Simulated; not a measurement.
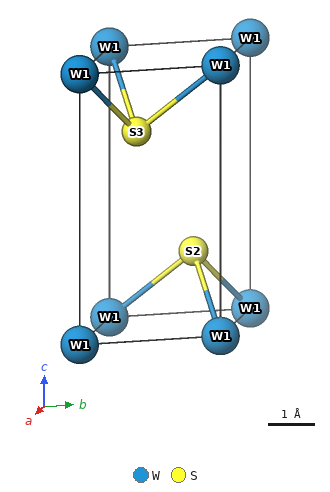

Fig. 1: The input geometry (ball-and-stick view of the cell of the calculation, seen slightly off an axis; atoms are numbered from 1 in the order of the input).

## Single-point calculation of WS2

WS2 (3 atoms in the cell), computed with DFT, PBE, plane waves, PAW, no spin polarisation.

The structure was built on a prototype by a generator. The run did not end well. The geometry comes from this level: r2scan-rvv10. Figures and captions count atoms from 1; the log counts them from 0 in places.

### Input
```yaml
crystal:
  lattice:
    - [3.2287644061, 0.0, 0.0]
    - [-1.6143822031, 2.7961919985, 0.0]
    - [0.0, 0.0, 5.9936451124]
  atoms:
    - { symbol: W, position: [0.0, 0.0, 0.0] }
    - { symbol: S, position: [0.3333333333, 0.6666666667, 0.2566832689] }
    - { symbol: S, position: [0.6666666667, 0.3333333333, 0.7433167311] }
kpoints:
  mp_grid: { grid: [6, 6, 4] }
hamiltonian:
  xc: pbe
scf:
  occupations: { method: fermi_dirac, width: 0.02 }
  n_extra_bands: 4
  max_iter: 2
output:
  forces: true
  stress: true
  eigenvalues: true
```

Machine: 4 threads of Arm Neoverse V1, 24 GiB of memory available, shared host.

Launch command:
```bash
dft run input.yaml --threads 4 --pin off --max-ram 3686MiB --backend cpu --events-out ev --progress --plain --runs-dir out
```

### Output
```
scf.n_extra_bands = 4 over 13 filled bands (N_el = 26.0): the run solves 17 bands
Engine: dft, aarch64-unknown-linux-gnu
Pseudopotentials: kind: paw
Pseudopotential: W, paw, valence charge 14, recommended cutoff 420 eV (normal), W.paw
Pseudopotential: S, paw, valence charge 6, recommended cutoff 420 eV (normal), S.paw
Functional definition: PBE
  parameter kappa = 0.804
  parameter beta = 0.06672455060314922
  exchange = pbe_x(kappa = kappa, mu = beta*pi^2/3)
  correlation = pbe_c(beta = beta)
Crystal: 3 atoms, lattice volume = 54.112 Å³
Basis set: ecut = 420 eV, 1077 PW (Γ), exchange–correlation on 48×48×90 points (8 copies of the dense FFT grid, shifted against one another)
Bands: 17, of which v1, the nominal top of the filled ones, is band 13 counted from 1 (12 counted from 0)
Symmetry: 12 space group operations
Space group: P-3m1 (ITA 164), of the structure as read, at distance tolerance 3.8e-5 Å
k-points: 24 of 144
Non-local potential: W, projectors of the file, l = 0: 3, l = 1: 2, l = 2: 2, l = 3: 1
Non-local potential: S, projectors of the file, l = 0: 2, l = 1: 2, l = 2: 2
PAW form: soft (Blöchl's): semilocal exchange-correlation on the pseudo side does not see the compensation charge
PAW one-centre angular grid: W, 590 points (default); XC on 64 Gauss nodes
PAW one-centre angular grid: S, 110 points (default); XC on 64 Gauss nodes
Initial density: superposition of atomic densities (neutral atoms: chi_scale 0, normalization atom), corrected by the library's trained network
Initial wavefunctions: pseudopotential atomic-orbital guess
Functional: x = pbe(κ = 0.804, μ = 0.2195149727645171), c = pbe(β = 0.06672455060314922)
SCF iter   1: F=—  HF=-12190.541244 eV  |F-HF|=—  |Δ(HF+E_count)|=         —  Δρ=4.29e-3  dr2=1.15e-2  ethr=1.77e-3  ⟨swp⟩=4.6  Hψ=4554  notcnv=0
preconditioner: auto → LDOS  [insulator: Δε(μ)=0.268 eV  Ē_g=8.561 eV  σ=0.020 eV  W_gap=0.83  n_scr=10 (ndim 8)  ℏωp=21.4 eV  f_vac=0.010  D(μ)=0.58/eV (n_scr^D=2)  ε∞_Penn≈7.3  β→1.0]
SCF iter   2: F=—  HF=-12190.540128 eV  |F-HF|=—  |Δ(HF+E_count)|=   1.12e-3  Δρ=1.69e-3  dr2=5.10e-3  ethr=4.41e-5  ⟨swp⟩=3.2  Hψ=2604  notcnv=0
Error: did not converge after 2 iterations: dr2 = 5.10e-3 (threshold 1.00e-7), under the density mixer `msr1`, which `scf.mixing.algorithm: auto` chose by the deck's other keys (type `scf.mixing.algorithm: msr1` to keep it); raise `scf.max_iter`, which need not help a stalled SCF, or adjust the mixing (`scf.mixing`) or, under a smearing, its width (`scf.occupations.width`, in either direction: another width is another result); this SCF holds its density and magnetisation to the symmetry operations that it keeps, and cannot end on a state that breaks one of them: if the state sought breaks one, re-run with `crystal.symmetry.detect: false`, without `crystal.symmetry.time_reversal: true`, on a non-collinear deck whose state breaks time reversal, with `crystal.symmetry.time_reversal: false` beside it (there exact exchange or a DFT+U term alone can polarise the run; a magnetic state wants starting moments), where the deck allows it (that run may end on another state, and need not converge either); this run sums exchange and correlation on more points than the dense box has (`basis.xc_grid`), where a deck that converges on the dense box may not converge: try another level (where the key is left out runs that use forces, runs that use the stress, dielectric runs by a finite field, finite-displacement phonons, runs of phonons.displacement_patterns under a GGA or a meta-GGA, phonons by method: dfpt, dielectric runs by the response, runs on support functions, runs on PAW files under a meta-GGA or a hybrid on one, runs at kind: all_electron or under a hybrid on a GGA, runs under a text's formulas of a gradient, and runs on PAW files that evaluate rPW86 or Becke's exchange or LYP's correlation can take a finer level, which can go by the root key accuracy; a number is taken as typed), or, where it is served, `1`, the dense box, on which forces and the stress change with where the atoms sit on the grid; a lower level also moves a field's Born charges, by the response (dielectric, § Limitations, in the input reference) or by a finite field; under a meta-GGA, try another mixer (`scf.mixing.algorithm: anderson` or `broyden`); mind that the stability of the state on which such a run converges can go unchecked at the default of `scf.lower_state_search`; see `basis.xc_grid`, Limitations — the other mixer that `auto` picks from is left to try (`scf.mixing.algorithm: broyden`); it can need more iterations, either can converge an SCF that the other leaves open, and the two can end on different states; the input reference at `scf.mixing.algorithm` says more, and from which start to try it
```

### What the run reported

```tsv
quantity	value
outcome	not converged
space group (tolerance 0.01 Å)	P-3m1 (164)
peak memory	0.29 GiB
```

### Diagnosis

Some settings of this run were drawn to be unusual or wrong. The run did not converge. Its last values are not results.

Run time: the run behind this (3 atoms in its input, 2 SCF iterations) lasted 0.38 s of wall time on 4 threads of Arm Neoverse V1. The machine was shared, and the program was a development build.
